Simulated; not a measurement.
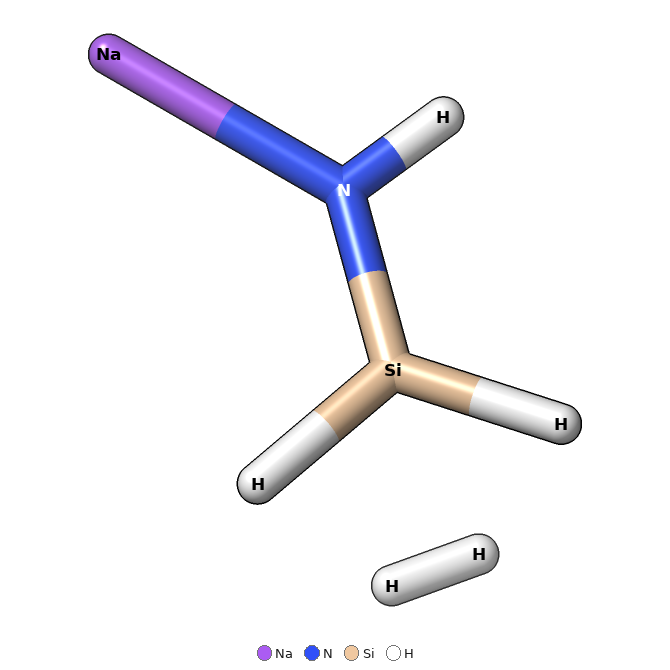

The species has charge +1 and is a spin singlet. The geometry was computed by an optimisation with PBE0-D4/def2-TZVP. No frequency run is at hand to confirm it as a minimum. Method: RKS r2SCAN-D4/def2-TZVPP.

### What is the dispersion correction?

−2.7 kJ/mol.

Cost: the r2SCAN-D4/def2-TZVPP run behind this (8 atoms in its input) took 1.1 s on 2 threads of AMD EPYC 9R45. The host was shared with other jobs. The program was a development build.
